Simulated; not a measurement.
Redistribution: C2H4FI + C3H7I → C2H3FI2 + C3H8

Gas-phase species: C2H4FI `CC(F)I`, singlet; C3H7I (2-iodopropane) `CC(C)I`, singlet; C2H3FI2 `FC(I)CI`, singlet; C3H8 (propane) `CCC`, singlet. The partners trade H for I; both sit on C, so the bond types are kept.

Shapes, held fixed at every level: PBE0-D4/def2-TZVP. Flexible molecules stand in one conformer, not always the lowest. Programs: an electronic-structure code. The zero-point and thermal change to 298 K, harmonic and unscaled (PBE0-D4/def2-TZVP), is +0.6 kJ/mol.

| level | kind | ΔH(298 K) (kJ/mol) | less CCSD(T)/def2-TZVPP |
| --- | --- | --- | --- |
| HF/def2-TZVPP | Hartree–Fock | +16.2 | -1.4 |
| SPW92/def2-TZVPP | LDA | +18.5 | +0.9 |
| PBE-D4/def2-TZVPP | GGA | +15.1 | -2.5 |
| BHLYP-D4/def2-TZVPP | global hybrid | +16.4 | -1.2 |
| PBE0-D4/def2-TZVPP | global hybrid | +16.0 | -1.6 |
| B2PLYP/def2-TZVPP | double hybrid | +16.0 | -1.6 |
| CCSD/def2-TZVPP | coupled cluster or CI | +17.1 | -0.5 |
| CCSD(T)/def2-TZVPP | coupled cluster or CI | +17.6 | 0.0 |

The highest level, CCSD(T)/def2-TZVPP, gives ΔH(298 K) = +17.6 kJ/mol; the levels span +15.1 to +18.5. The column of differences is taken from that level and isn't an error. No measured value is set beside it here. For atoms past krypton def2 sets carry core potentials with scalar relativity. Outer-core shells of I are correlated, in sets that cover them unevenly.

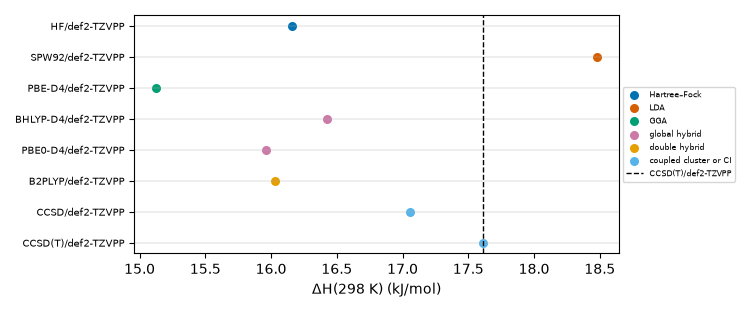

The values of the table, level by level.

Run times: 28 timed runs behind this (inputs of 8 to 11 atoms) took 1 s to 6.3 min of wall time each (median 4 s), on 2 to 4 threads of Arm Neoverse V2 (where recorded). Of these: PBE-D4/def2-TZVPP single point (4 runs), 2 to 3.1 s each; CCSD(T)/def2-TZVPP single point (4 runs), 55 s to 6.3 min each. Each time covers all that its run computed. Some hosts were shared, so the times are rough. The program was a development build.
